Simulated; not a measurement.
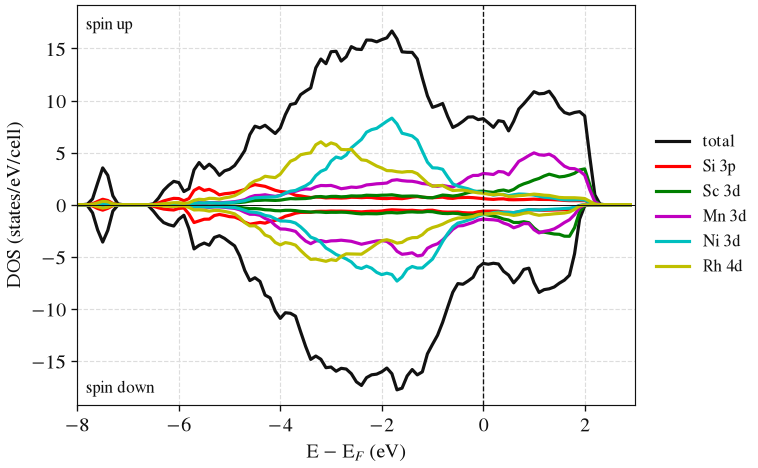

Density of states. Energies are counted from the Fermi level. The partial curves are projected on Löwdin-orthogonalised atomic shells. Spin-down states are drawn negative.

Input of the run:

```
crystal:
  lattice:
    - [4.089537, -2.65373, -4.020128]
    - [4.496747, -2.933487, 4.55331]
    - [-0.818262, -7.319449, 0.163508]
  atoms:
    - { symbol: Si, position: [0.9435946723, 0.2059537269, 0.38262785] }
    - { symbol: Si, position: [0.5739033939, 0.8398737384, 0.2756371946] }
    - { symbol: Si, position: [0.5315267804, 0.2949984774, 0.4852700034] }
    - { symbol: Si, position: [0.30656438, 0.0674340038, 0.8134503388] }
    - { symbol: Sc, position: [0.3070102545, 0.4484540845, 0.1920079298] }
    - { symbol: Sc, position: [0.8140145479, 0.0898986083, 0.8128435293] }
    - { symbol: Sc, position: [0.3927488033, 0.5766056862, 0.6969284042] }
    - { symbol: Sc, position: [0.0779974758, 0.8644581309, 0.2574706818] }
    - { symbol: Mn, position: [0.646136708, 0.9259049938, 0.566370018], spin: -2.65 }
    - { symbol: Mn, position: [0.0485882424, 0.3109459814, 0.9900479363], spin: -3.07 }
    - { symbol: Mn, position: [0.942887706, 0.6883338779, 0.701665395], spin: -3.26 }
    - { symbol: Mn, position: [0.7838288672, 0.5246387092, 0.1521836413], spin: 2.82 }
    - { symbol: Ni, position: [0.1459754059, 0.3648648074, 0.616762521], spin: -0.18 }
    - { symbol: Ni, position: [0.6876426404, 0.1594597167, 0.2179053383], spin: -0.21 }
    - { symbol: Ni, position: [0.6975934086, 0.4252606355, 0.8890595433] }
    - { symbol: Ni, position: [0.4025537856, 0.1369596751, 0.0645061247] }
    - { symbol: Rh, position: [0.5405706567, 0.7790849257, 0.9713516031] }
    - { symbol: Rh, position: [0.8064652128, 0.5320715432, 0.4796585942] }
    - { symbol: Rh, position: [0.2537094471, 0.0054311068, 0.4957347147] }
    - { symbol: Rh, position: [0.1070178687, 0.7606919611, 0.9356559782] }
basis:
  ecutwfc: 420
kpoints:
  mp_grid: { grid: [4, 4, 4] }
hamiltonian:
  xc: pbe
scf:
  occupations: { method: gaussian, width: 0.1 }
  lower_state_search: "off"
  n_extra_bands: 16
output:
  forces: true
  stress: true
  eigenvalues: true
  populations: true
  dos:
    method: { smearing: { sigma: 0.1, scheme: gaussian } }
    projected: true
    de: 0.02
magnetization:
  spin_polarized: true
```

Launched with:
```bash
dft run input.yaml --threads 4 --pin off --max-ram 9216MiB --backend cpu --events-out ev --progress --plain --runs-dir out
```

What is the density of states at the Fermi level?

Answer. It is a metal. The density of states at the Fermi level is about 14 per eV and cell (mean within 0.25 eV), or 0.7 per atom.

Where is the centre of the Ni 3d band?

Answer. Over the range shown, the centre of the Ni 3d weight lies 1.9 eV below the Fermi level, and about 90 % of the shell is filled.

Is the cell magnetic? Give the net moment.

Answer. The two spin channels differ: the cell has a net moment of 6.4 μB, with spin down in the majority. Local moments are larger (13.7 μB in all) and partly cancel.

Which states dominate at the Fermi level?

Answer. By projected weight, the states within 0.3 eV of the Fermi level are Mn 3d (35 %), Ni 3d (15 %), Sc 3d (15 %) and Rh 4d (15 %).

The structure was built from a prototype or by substitution, so it need not be a known phase. The k mesh is coarse for this system.

The PBE single point behind this (20 atoms in its input) needed 6.2 min of wall time on 4 threads of Arm Neoverse V1, with a peak memory of 2.6 GiB. The host was shared, so the time is rough. The program was a development build.
